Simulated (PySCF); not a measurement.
## Run report: AlSbNH5O4, geometry relaxation

- system: AlSbNH5O4
- method: PBE0-D3(BJ)/def2-SVP geometry optimisation, gas phase (PySCF 2.14.0)

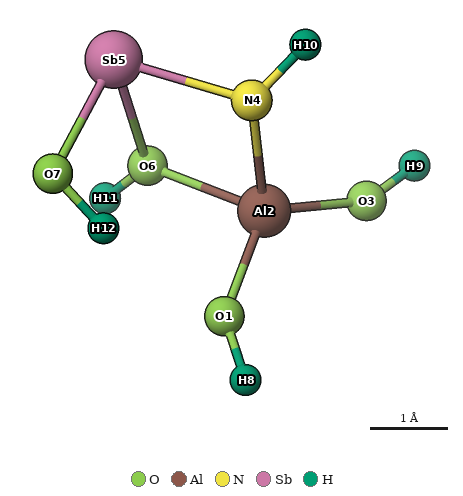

The starting structure (ball-and-stick view, seen at a tilt; atoms are numbered from 1 in the order of the input). Sticks mark near contacts. Bond lengths as drawn: Al–N 1.93 Å, Al–O 1.65 to 1.83 Å, H–N 1.01 Å, H–O 0.94 to 0.97 Å, N–Sb 1.92 Å and O–Sb 1.91 to 2.24 Å.

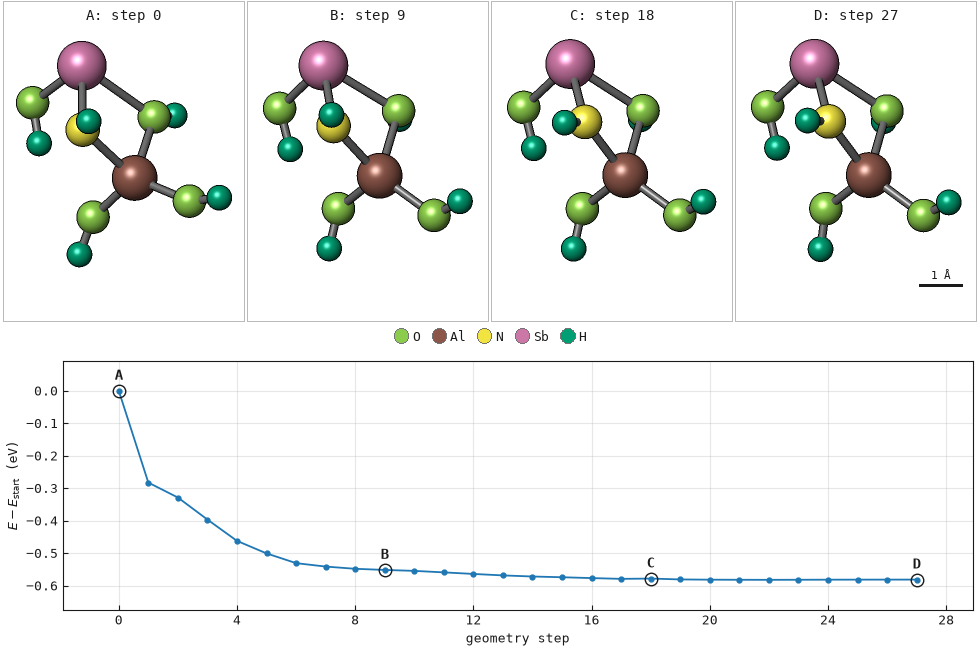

Frames of the relaxation (ball-and-stick view, seen at a tilt) above the curves, on which the letters mark them (steps are counted from 0).

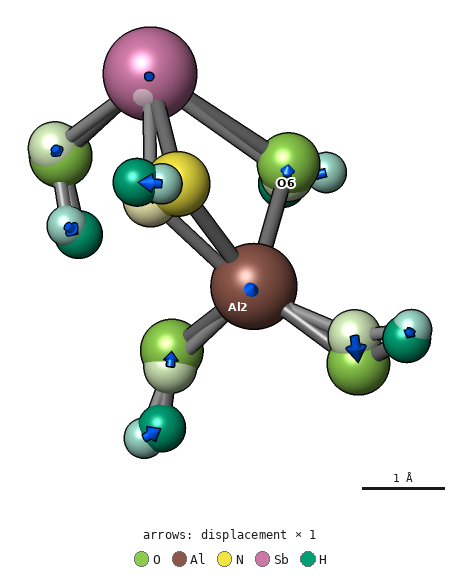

Start (faint) and end (solid) with the displacements as blue arrows, at true length (ball-and-stick view, seen at a tilt). The two geometries are laid on each other by the best rigid fit. The energy falls by 0.581 eV in 27 geometry steps. The largest force component goes from 1.3 to 0.012 eV/Å. The largest move after the best rigid fit is that of H11, 0.55 Å. By element the largest moves are H 0.55 Å, N 0.41 Å, O 0.36 Å, Al 0.18 Å, Sb 0.09 Å. Among the contacts that change: Sb5–O6 2.237 → 2.136 Å, Al2–O6 1.832 → 1.922 Å, Al2–N4 1.934 → 1.847 Å, O1–Al2 1.672 → 1.749 Å. Among the angles that change: Al2–O3–H9 155.0° → 123.3°, Sb5–O6–H11 133.2° → 112.0°, Al2–O1–H8 144.4° → 123.9°. (Atoms are counted from 1 in the order of the input.)

The input that produced these results follows, with the program's output.

### The input
```
{"job": {"xc": "PBE0", "basis": "def2-SVP", "d3": "d3bj", "grid": 1, "kind": "geom"}, "charge": 0, "multiplicity": 1}
O     -1.481325     0.920372     0.061800
Al    -0.313561    -0.087288     0.707625
O     -0.287653    -0.708709     2.239165
N      1.377562     0.664600     0.147311
Sb     1.567536    -0.305979    -1.497793
O     -0.146959    -1.396931    -0.562754
O      0.288063     0.768742    -2.431675
H     -2.151528     1.552631     0.270582
H      0.085512    -1.187293     2.960471
H      2.172618     0.696120     0.766205
H     -0.788731    -2.022739    -0.901683
H     -0.321533     1.106475    -1.759254
```

The first line tells a small driver script what to run in PySCF; the rest is the geometry in Å.

Run as:
```bash
OMP_NUM_THREADS=1 python <driver script> task.json out
```

### The program's output
```
step   0  E = -840.69604348  max force = 0.025834
step   1  E = -840.70643469  max force = 0.011769
step   2  E = -840.70812199  max force = 0.006992
step   3  E = -840.71061754  max force = 0.006392
step   4  E = -840.71302809  max force = 0.007920
step   5  E = -840.71444650  max force = 0.008317
step   6  E = -840.71554767  max force = 0.005545
step   7  E = -840.71593588  max force = 0.003601
step   8  E = -840.71618763  max force = 0.002941
step   9  E = -840.71631639  max force = 0.002916
step  10  E = -840.71642369  max force = 0.002713
step  11  E = -840.71659288  max force = 0.002251
step  12  E = -840.71677056  max force = 0.003244
step  13  E = -840.71693586  max force = 0.002593
step  14  E = -840.71705996  max force = 0.001837
step  15  E = -840.71714295  max force = 0.001455
step  16  E = -840.71723923  max force = 0.002131
step  17  E = -840.71732634  max force = 0.002396
step  18  E = -840.71729410  max force = 0.001915
step  19  E = -840.71739097  max force = 0.000601
step  20  E = -840.71741942  max force = 0.000539
step  21  E = -840.71743025  max force = 0.000845
step  22  E = -840.71743634  max force = 0.000957
step  23  E = -840.71742844  max force = 0.000595
step  24  E = -840.71741955  max force = 0.000481
step  25  E = -840.71741538  max force = 0.000413
step  26  E = -840.71741231  max force = 0.000387
step  27  E = -840.71741005  max force = 0.000235
optimisation converged
```

### Trajectory as extended XYZ (Å, eV, eV/Å), 18 of the 28 frames kept, from step=0 to step=27
```
12
Properties=species:S:1:pos:R:3:forces:R:3 step=0 energy=-22876.50456
O    -1.4813    0.9204    0.0618   -0.7118   0.3641  -0.7318
Al   -0.3136   -0.0873    0.7076    1.1609   0.2281   0.0211
O    -0.2877   -0.7087    2.2392   -0.4553  -0.1143   0.9193
N     1.3776    0.6646    0.1473   -0.7197   0.0834   0.9169
Sb    1.5675   -0.3060   -1.4978    0.7366  -1.3284  -0.7799
O    -0.1470   -1.3969   -0.5627    0.8827   0.0705  -0.1198
O     0.2881    0.7687   -2.4317   -0.5249   0.2898  -0.9950
H    -2.1515    1.5526    0.2706   -0.2256   0.2214   0.2567
H     0.0855   -1.1873    2.9605    0.1362  -0.1399   0.1659
H     2.1726    0.6961    0.7662    0.3202  -0.0814   0.3251
H    -0.7887   -2.0227   -0.9017   -0.1373   0.0426  -0.2319
H    -0.3215    1.1065   -1.7592   -0.4619   0.3640   0.2534
12
Properties=species:S:1:pos:R:3:forces:R:3 step=2 energy=-22876.83324
O    -1.5138    0.9134    0.0774   -0.0749  -0.0808  -0.3595
Al   -0.2665   -0.0615    0.7402    0.3284   0.2354   0.1975
O    -0.3752   -0.6494    2.3193   -0.3521   0.0645   0.1036
N     1.4061    0.6104    0.1673   -0.0322  -0.1763   0.1572
Sb    1.5667   -0.3315   -1.5621   -0.0312   0.0273  -0.0886
O    -0.0553   -1.3644   -0.5991    0.2031  -0.2785   0.1187
O     0.2465    0.7452   -2.5295   -0.0560   0.0169  -0.0136
H    -2.1697    1.5013    0.4412    0.0316  -0.0088   0.1720
H     0.0061   -1.1441    3.0329    0.1247  -0.0454  -0.0615
H     2.2284    0.6217    0.7672    0.0123   0.0311  -0.0607
H    -0.7056   -1.9579   -0.9898   -0.0837   0.1615  -0.1155
H    -0.3678    1.1170   -1.8651   -0.0699   0.0530  -0.0495
12
Properties=species:S:1:pos:R:3:forces:R:3 step=3 energy=-22876.90114
O    -1.5139    0.8736    0.0465   -0.0764   0.1086  -0.3239
Al   -0.2366   -0.0383    0.7473    0.3004  -0.0743   0.0929
O    -0.4431   -0.6098    2.3243   -0.2734   0.0397   0.2150
N     1.4509    0.5909    0.1855   -0.2186  -0.0851   0.1447
Sb    1.5605   -0.3080   -1.5719    0.3097  -0.3287   0.0247
O    -0.0293   -1.3670   -0.5899    0.2984  -0.1552   0.1532
O     0.2289    0.7405   -2.5208   -0.2956   0.2926  -0.1373
H    -2.1556    1.4254    0.4894    0.0333   0.0145   0.0822
H    -0.0448   -1.1263    3.0148    0.1389  -0.0328  -0.0650
H     2.2912    0.5970    0.7581    0.0046   0.0541  -0.0457
H    -0.7122   -1.8990   -1.0116   -0.1232   0.1548  -0.1097
H    -0.3962    1.1213   -1.8719   -0.0980   0.0119  -0.0311
12
Properties=species:S:1:pos:R:3:forces:R:3 step=5 energy=-22877.00534
O    -1.4555    0.8044   -0.0800    0.0121   0.1591   0.1412
Al   -0.1861   -0.0350    0.7657    0.1085  -0.4277  -0.0789
O    -0.5873   -0.5562    2.3374   -0.0903   0.0280   0.1043
N     1.5084    0.5311    0.2564   -0.0939   0.0053   0.0004
Sb    1.5480   -0.2548   -1.5710    0.2165  -0.1331  -0.0509
O     0.0476   -1.4074   -0.5776    0.0790  -0.0103   0.1069
O     0.1326    0.7723   -2.4359   -0.0230   0.1168  -0.1756
H    -2.0435    1.3290    0.4701   -0.0650   0.0669  -0.1852
H    -0.0912   -1.1049    2.9409    0.0712  -0.0012  -0.0107
H     2.3839    0.5682    0.7680   -0.0116   0.1143   0.0105
H    -0.7150   -1.7071   -1.0888   -0.1047   0.0785  -0.0163
H    -0.5419    1.0606   -1.7854   -0.0989   0.0033   0.1544
12
Properties=species:S:1:pos:R:3:forces:R:3 step=6 energy=-22877.03530
O    -1.4132    0.8067   -0.1160   -0.0538  -0.0052   0.2851
Al   -0.1838   -0.0723    0.7714    0.0163  -0.2296  -0.0792
O    -0.5984   -0.5925    2.3462   -0.0403   0.0282  -0.0319
N     1.4983    0.5184    0.2749    0.0992  -0.0865  -0.0658
Sb    1.5464   -0.2408   -1.5707   -0.1334   0.1932  -0.0349
O     0.0590   -1.4327   -0.5847   -0.0914   0.0690   0.0502
O     0.0927    0.8011   -2.3840    0.2481  -0.1672  -0.1202
H    -2.0153    1.3705    0.3772   -0.0034   0.0159  -0.1520
H    -0.0561   -1.1322    2.9202    0.0208   0.0122  -0.0085
H     2.3763    0.5970    0.7768   -0.0147   0.0975   0.0185
H    -0.7243   -1.6468   -1.1121   -0.0162   0.0238   0.0247
H    -0.5817    1.0239   -1.6993   -0.0314   0.0488   0.1141
12
Properties=species:S:1:pos:R:3:forces:R:3 step=8 energy=-22877.05272
O    -1.4145    0.7961   -0.0892    0.0328  -0.0822   0.0462
Al   -0.1891   -0.1060    0.7804   -0.0390   0.0671  -0.0934
O    -0.5883   -0.6336    2.3567   -0.0014  -0.0043  -0.0192
N     1.4864    0.5149    0.2737    0.0659  -0.1513   0.0160
Sb    1.5478   -0.2432   -1.5682   -0.0318   0.0520   0.0383
O     0.0383   -1.4321   -0.5884   -0.0283   0.0492  -0.0089
O     0.1107    0.8021   -2.3903   -0.0308  -0.0163   0.0455
H    -2.0303    1.3946    0.3356    0.0020   0.0135   0.0079
H    -0.0180   -1.1598    2.9163    0.0077   0.0009   0.0102
H     2.3594    0.6388    0.7752   -0.0163   0.0742   0.0016
H    -0.7552   -1.6128   -1.1133   -0.0014   0.0142   0.0071
H    -0.5473    1.0411   -1.6886    0.0405  -0.0170  -0.0513
12
Properties=species:S:1:pos:R:3:forces:R:3 step=10 energy=-22877.05914
O    -1.4122    0.7749   -0.0761   -0.0382   0.0147  -0.0458
Al   -0.1834   -0.1238    0.7833   -0.0352   0.0949   0.0251
O    -0.5942   -0.6602    2.3548    0.0644  -0.0360  -0.0016
N     1.4965    0.4929    0.2885    0.0048  -0.1395   0.0384
Sb    1.5498   -0.2334   -1.5633    0.0715  -0.0571  -0.0054
O     0.0244   -1.4192   -0.6055    0.0322  -0.0080  -0.0314
O     0.1106    0.8040   -2.3858   -0.0507   0.0476  -0.0087
H    -2.0237    1.3861    0.3361    0.0057   0.0048   0.0308
H    -0.0065   -1.1792    2.9046   -0.0227   0.0101   0.0160
H     2.3661    0.6607    0.7819   -0.0168   0.0702  -0.0030
H    -0.7788   -1.5384   -1.1333   -0.0068  -0.0041  -0.0085
H    -0.5486    1.0357   -1.6853   -0.0082   0.0025  -0.0059
12
Properties=species:S:1:pos:R:3:forces:R:3 step=11 energy=-22877.06374
O    -1.4161    0.7619   -0.0609   -0.0646   0.0713  -0.0759
Al   -0.1811   -0.1392    0.7833   -0.0363   0.0693   0.1144
O    -0.5916   -0.6895    2.3511    0.0770  -0.0350  -0.0130
N     1.5035    0.4646    0.2992    0.0095  -0.1157   0.0137
Sb    1.5528   -0.2275   -1.5646    0.0351  -0.0574  -0.0305
O     0.0124   -1.4060   -0.6292    0.0450  -0.0555  -0.0337
O     0.1109    0.8162   -2.3815    0.0102   0.0419  -0.0360
H    -2.0167    1.3807    0.3562    0.0073  -0.0048   0.0310
H     0.0030   -1.2002    2.9017   -0.0263   0.0118   0.0093
H     2.3676    0.6780    0.7834   -0.0173   0.0700   0.0056
H    -0.7963   -1.4788   -1.1577    0.0003  -0.0133  -0.0199
H    -0.5485    1.0400   -1.6813   -0.0399   0.0173   0.0351
12
Properties=species:S:1:pos:R:3:forces:R:3 step=13 energy=-22877.07308
O    -1.4310    0.7484   -0.0193   -0.0098   0.0909  -0.0355
Al   -0.1838   -0.1799    0.7798   -0.0008  -0.0021   0.1334
O    -0.5675   -0.7742    2.3378   -0.0042  -0.0033  -0.0276
N     1.5144    0.3829    0.3136    0.0404  -0.0598  -0.0499
Sb    1.5484   -0.2206   -1.5805   -0.0924   0.0268  -0.0422
O    -0.0190   -1.3846   -0.6959    0.0038  -0.0660   0.0185
O     0.1157    0.8771   -2.3631    0.0976  -0.0026  -0.0330
H    -1.9929    1.3774    0.4361   -0.0069  -0.0201   0.0082
H     0.0358   -1.2627    2.8975    0.0051   0.0002  -0.0143
H     2.3513    0.7182    0.7740   -0.0177   0.0523   0.0211
H    -0.8328   -1.3709   -1.2229    0.0239  -0.0272  -0.0298
H    -0.5387    1.0890   -1.6574   -0.0389   0.0111   0.0512
12
Properties=species:S:1:pos:R:3:forces:R:3 step=14 energy=-22877.07645
O    -1.4330    0.7562   -0.0041    0.0430   0.0427   0.0125
Al   -0.1867   -0.1927    0.7781    0.0232  -0.0084   0.0336
O    -0.5547   -0.8036    2.3316   -0.0593   0.0068  -0.0089
N     1.5158    0.3545    0.3106    0.0340  -0.0449  -0.0249
Sb    1.5393   -0.2204   -1.5924   -0.0945   0.0542  -0.0181
O    -0.0293   -1.3856   -0.7163   -0.0234  -0.0105   0.0384
O     0.1177    0.9086   -2.3534    0.0623  -0.0204  -0.0032
H    -1.9806    1.3823    0.4727   -0.0166  -0.0189  -0.0062
H     0.0517   -1.2881    2.8908    0.0220  -0.0083  -0.0168
H     2.3351    0.7332    0.7693   -0.0105   0.0351  -0.0063
H    -0.8423   -1.3618   -1.2446    0.0274  -0.0268  -0.0184
H    -0.5331    1.1175   -1.6424   -0.0078  -0.0006   0.0182
12
Properties=species:S:1:pos:R:3:forces:R:3 step=16 energy=-22877.08133
O    -1.4163    0.7788    0.0267    0.0683  -0.0171   0.0517
Al   -0.1828   -0.2143    0.7798    0.0586   0.0279  -0.1096
O    -0.5441   -0.8537    2.3217   -0.0724  -0.0033   0.0286
N     1.5252    0.3095    0.3025   -0.0042  -0.0437   0.0239
Sb    1.5116   -0.2102   -1.6163    0.0007   0.0190  -0.0031
O    -0.0447   -1.3886   -0.7399   -0.0209   0.0622   0.0408
O     0.1055    0.9643   -2.3282   -0.0431  -0.0060   0.0163
H    -1.9582    1.3888    0.5302   -0.0259  -0.0129  -0.0137
H     0.0770   -1.3444    2.8592    0.0171  -0.0134  -0.0078
H     2.3163    0.7686    0.7370   -0.0027   0.0136  -0.0113
H    -0.8556   -1.3622   -1.2707    0.0041  -0.0214   0.0110
H    -0.5341    1.1636   -1.6022    0.0204  -0.0050  -0.0269
12
Properties=species:S:1:pos:R:3:forces:R:3 step=17 energy=-22877.08370
O    -1.3958    0.7948    0.0561    0.0480  -0.0158   0.0462
Al   -0.1720   -0.2296    0.7817    0.0486   0.0435  -0.1232
O    -0.5400   -0.8927    2.3129   -0.0363  -0.0124   0.0291
N     1.5397    0.2754    0.2976   -0.0102  -0.0300   0.0053
Sb    1.4892   -0.1935   -1.6354    0.0412  -0.0161  -0.0065
O    -0.0540   -1.3835   -0.7550    0.0046   0.0573   0.0203
O     0.0859    1.0056   -2.3072   -0.0651   0.0060   0.0148
H    -1.9452    1.3852    0.5743   -0.0247  -0.0124  -0.0115
H     0.0917   -1.3948    2.8280    0.0013  -0.0126   0.0026
H     2.3090    0.7966    0.7000   -0.0033   0.0065   0.0229
H    -0.8653   -1.3587   -1.2842   -0.0190  -0.0131   0.0275
H    -0.5432    1.1953   -1.5690    0.0149  -0.0011  -0.0274
12
Properties=species:S:1:pos:R:3:forces:R:3 step=19 energy=-22877.08546
O    -1.3746    0.8137    0.0859    0.0058   0.0127   0.0052
Al   -0.1563   -0.2338    0.7805    0.0050   0.0244  -0.0263
O    -0.5323   -0.9177    2.3030    0.0131  -0.0091   0.0033
N     1.5558    0.2580    0.2867    0.0020   0.0016   0.0014
Sb    1.4717   -0.1756   -1.6551    0.0282  -0.0083  -0.0103
O    -0.0561   -1.3737   -0.7608    0.0294  -0.0061  -0.0181
O     0.0607    1.0336   -2.2943   -0.0204  -0.0029  -0.0018
H    -1.9451    1.3773    0.6106   -0.0144  -0.0146   0.0001
H     0.0984   -1.4402    2.7996   -0.0126  -0.0042   0.0025
H     2.3064    0.8178    0.6739   -0.0099  -0.0106   0.0133
H    -0.8711   -1.3767   -1.2838   -0.0227   0.0138   0.0309
H    -0.5576    1.2174   -1.5463   -0.0034   0.0033  -0.0002
12
Properties=species:S:1:pos:R:3:forces:R:3 step=21 energy=-22877.08653
O    -1.3769    0.8075    0.0861    0.0125   0.0186  -0.0047
Al   -0.1477   -0.2286    0.7783   -0.0224  -0.0133   0.0434
O    -0.5277   -0.9160    2.2995    0.0212   0.0090  -0.0200
N     1.5615    0.2682    0.2843   -0.0143   0.0061  -0.0175
Sb    1.4769   -0.1644   -1.6585   -0.0107   0.0020   0.0086
O    -0.0465   -1.3669   -0.7610    0.0122  -0.0214  -0.0203
O     0.0495    1.0277   -2.2970    0.0128  -0.0024   0.0003
H    -1.9633    1.3546    0.6106   -0.0098  -0.0123   0.0007
H     0.0952   -1.4468    2.7968   -0.0050  -0.0052   0.0016
H     2.3170    0.8130    0.6816    0.0133   0.0104   0.0031
H    -0.8692   -1.3584   -1.2721   -0.0080   0.0061   0.0016
H    -0.5688    1.2102   -1.5486   -0.0018   0.0026   0.0031
12
Properties=species:S:1:pos:R:3:forces:R:3 step=22 energy=-22877.08669
O    -1.3748    0.8075    0.0927    0.0104   0.0155  -0.0054
Al   -0.1428   -0.2294    0.7782   -0.0209  -0.0188   0.0492
O    -0.5207   -0.9245    2.2964    0.0189   0.0108  -0.0174
N     1.5643    0.2709    0.2811   -0.0017   0.0196  -0.0101
Sb    1.4745   -0.1551   -1.6629   -0.0181  -0.0020   0.0044
O    -0.0435   -1.3635   -0.7641    0.0022  -0.0241  -0.0180
O     0.0417    1.0344   -2.2940    0.0144   0.0040  -0.0010
H    -1.9724    1.3407    0.6187   -0.0077  -0.0107   0.0026
H     0.0992   -1.4619    2.7902   -0.0031  -0.0031  -0.0008
H     2.3189    0.8190    0.6766    0.0015   0.0025  -0.0007
H    -0.8700   -1.3536   -1.2694    0.0033   0.0067  -0.0050
H    -0.5744    1.2157   -1.5436    0.0008  -0.0005   0.0023
12
Properties=species:S:1:pos:R:3:forces:R:3 step=24 energy=-22877.08624
O    -1.3685    0.8024    0.1270    0.0078  -0.0052   0.0014
Al   -0.1244   -0.2409    0.7793    0.0071  -0.0135  -0.0019
O    -0.4843   -0.9727    2.2825   -0.0071   0.0040   0.0128
N     1.5713    0.2831    0.2675    0.0041   0.0247   0.0018
Sb    1.4592   -0.1120   -1.6822   -0.0069  -0.0111  -0.0008
O    -0.0336   -1.3511   -0.7854   -0.0231   0.0020   0.0129
O     0.0124    1.0786   -2.2772   -0.0041   0.0167   0.0019
H    -2.0091    1.2717    0.6629   -0.0020  -0.0047   0.0040
H     0.1291   -1.5331    2.7579    0.0067  -0.0002  -0.0043
H     2.3138    0.8534    0.6555   -0.0089  -0.0097  -0.0005
H    -0.8717   -1.3285   -1.2712    0.0215   0.0019  -0.0230
H    -0.5942    1.2492   -1.5168    0.0051  -0.0050  -0.0042
12
Properties=species:S:1:pos:R:3:forces:R:3 step=25 energy=-22877.08612
O    -1.3696    0.7984    0.1336    0.0017  -0.0058   0.0027
Al   -0.1230   -0.2453    0.7797    0.0095  -0.0059  -0.0212
O    -0.4777   -0.9833    2.2806   -0.0088  -0.0018   0.0162
N     1.5694    0.2872    0.2661   -0.0009   0.0082   0.0034
Sb    1.4564   -0.1033   -1.6843    0.0076  -0.0034  -0.0020
O    -0.0321   -1.3491   -0.7916   -0.0169   0.0116   0.0168
O     0.0098    1.0906   -2.2738   -0.0086   0.0072   0.0036
H    -2.0151    1.2574    0.6726   -0.0020  -0.0033   0.0015
H     0.1379   -1.5445    2.7522    0.0063  -0.0004  -0.0031
H     2.3094    0.8595    0.6556   -0.0020  -0.0061  -0.0002
H    -0.8694   -1.3243   -1.2787    0.0127   0.0000  -0.0155
H    -0.5961    1.2567   -1.5121    0.0014  -0.0003  -0.0022
12
Properties=species:S:1:pos:R:3:forces:R:3 step=27 energy=-22877.08598
O    -1.3719    0.7934    0.1380   -0.0031   0.0008   0.0008
Al   -0.1225   -0.2494    0.7791   -0.0005  -0.0062  -0.0121
O    -0.4752   -0.9924    2.2786    0.0005  -0.0019   0.0038
N     1.5682    0.2893    0.2669   -0.0043  -0.0004  -0.0011
Sb    1.4559   -0.0942   -1.6850    0.0082   0.0055  -0.0007
O    -0.0306   -1.3454   -0.7977   -0.0046   0.0057   0.0078
O     0.0075    1.1008   -2.2696   -0.0011  -0.0016   0.0025
H    -2.0190    1.2469    0.6797   -0.0016  -0.0024   0.0006
H     0.1446   -1.5524    2.7466    0.0031  -0.0001  -0.0013
H     2.3070    0.8612    0.6588    0.0042  -0.0015   0.0028
H    -0.8657   -1.3197   -1.2881    0.0021  -0.0002  -0.0053
H    -0.5985    1.2621   -1.5072   -0.0029   0.0022   0.0021
```

### Key numbers

- outcome: converged
- total energy: −840.717410 hartree
- dipole moment: 2.50 D
- point group: C1
- hardware: 1 CPU thread, shared host
- wall time: 7.8 min
- peak memory: 0.58 GiB

Hardware: one thread of Arm Neoverse N1. The machine was shared with other jobs.
